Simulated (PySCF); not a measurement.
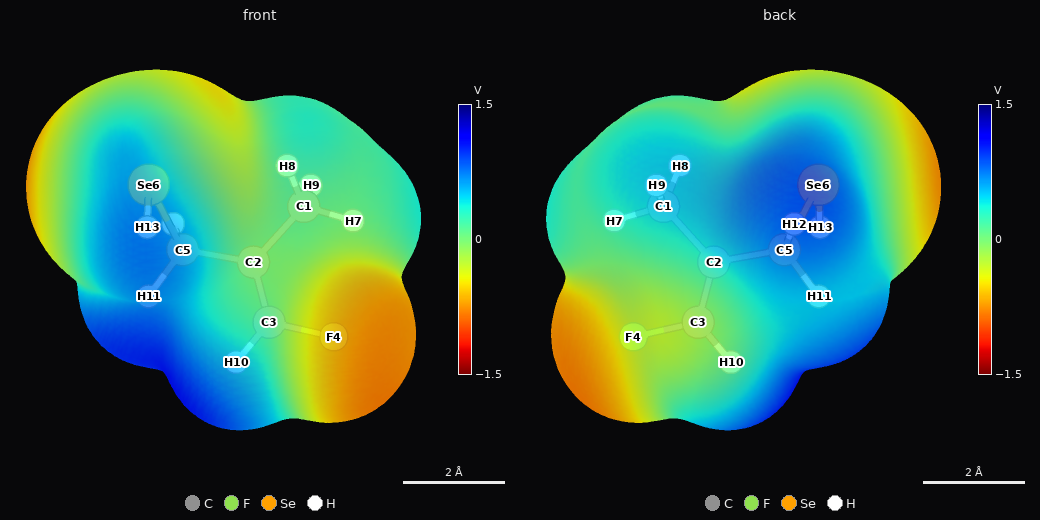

Figure. C$_{4}$H$_{7}$FSe (SMILES C/C(=C\F)C[SeH]). The molecular electrostatic potential painted on the density surface at 0.001 e/bohr³, seen from the front and from behind; red is negative and blue positive.

Geometry: GFN2-xTB, normal-mode sample at 300 K.

Theory: PySCF 2.14.0, B3LYP/def2-SVPD, SCF density, gas phase.

Input

```
{"job": {"kind": "uv", "xc": "B3LYP", "basis": "def2-SVPD", "nstates": 5, "ntriplets": 2}, "charge": 0, "multiplicity": 1}
C     -1.201672    -0.638734     0.426423
C     -0.170098     0.144271    -0.314265
C     -0.271882     1.470017    -0.352718
F     -1.403462     2.118029     0.113921
C      1.115512    -0.422647    -0.682360
Se     1.972833    -1.115173     0.976852
H     -2.075911    -0.117964     0.692652
H     -0.798653    -1.136628     1.321432
H     -1.603770    -1.433051    -0.306898
H      0.470882     2.162067    -0.614241
H      1.874955     0.349602    -1.087936
H      1.042515    -1.329175    -1.374892
H      2.334794     0.143535     1.681475
```

Command:

```sh
OMP_NUM_THREADS=1 python probes_run.py task.json out
```

### Describe the electrostatic potential map.

The most negative region (about −0.8 V) lies over F4, the most positive (about +1.1 V) over H10 and H11.

### How polar is the molecule by this calculation?

Its dipole moment is 1.13 D.

The TDDFT B3LYP/def2-SVPD run behind this (13 atoms in its input) took 55 s of wall time on one thread of Arm Neoverse N1, with a peak memory of 0.86 GiB. The host was shared with other jobs, which can slow a run.
